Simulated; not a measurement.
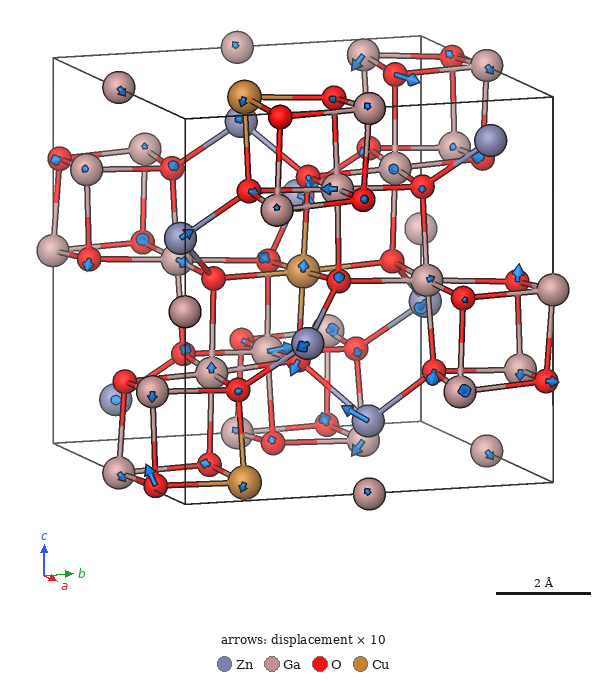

A relaxation of a defect cell of composition Zn$_{8}$Ga$_{14}$O$_{32}$Cu$_{2}$. The starting structure is drawn; blue arrows show the displacements, magnified 10 times.

The picture is a ball-and-stick view of the cell of the calculation, seen slightly off an axis.

The atoms of the start lie slightly off their symmetric places, so part of the fall in energy undoes that.

The calculation used DFT, PBEsol, PAW, plane waves. Settings: plane-wave cutoff 420 eV; k-point mesh 1 × 1 × 1; mesh shifted by (0.25, 0.25, 0.25); collinear spin; atoms relaxed in a fixed cell; force threshold 0.03 eV/Å; at most 80 steps.

> What did the optimiser do to the structure, and how much energy did it gain?

The largest moves, 0.072 Å, are those of Zn and O atoms. By element the largest moves are O 0.072 Å, Zn 0.072 Å, Ga 0.064 Å, Cu 0.031 Å. The cell stays as it was. Among the contacts that change: Ga–O 2.083 → 1.994 Å, O–Zn 2.046 → 1.962 Å, Ga–O 1.930 → 2.001 Å, Ga–O 2.054 → 1.985 Å. Among the angles between lasting bonds that change: Zn–O–Ga 125.9° → 121.3°, O–Zn–O 105.0° → 109.3°, Zn–O–Ga 117.5° → 121.4°. Over 3 geometry steps the energy falls by 0.495 eV per cell of the calculation. Largest force component: 1 eV/Å at the start, 0.0097 eV/Å at the end. The run may lie on a higher electronic state than the lowest, so the end point isn't shown to be the ground-state structure. The run took 9.3 s on 1 × NVIDIA GB200 with 8 threads of Arm Neoverse-V2, peak memory 2.2 GiB.

Limits of the set-up: the periodic images lie only 8.3 Å apart, so the values are limited by the cell's size.
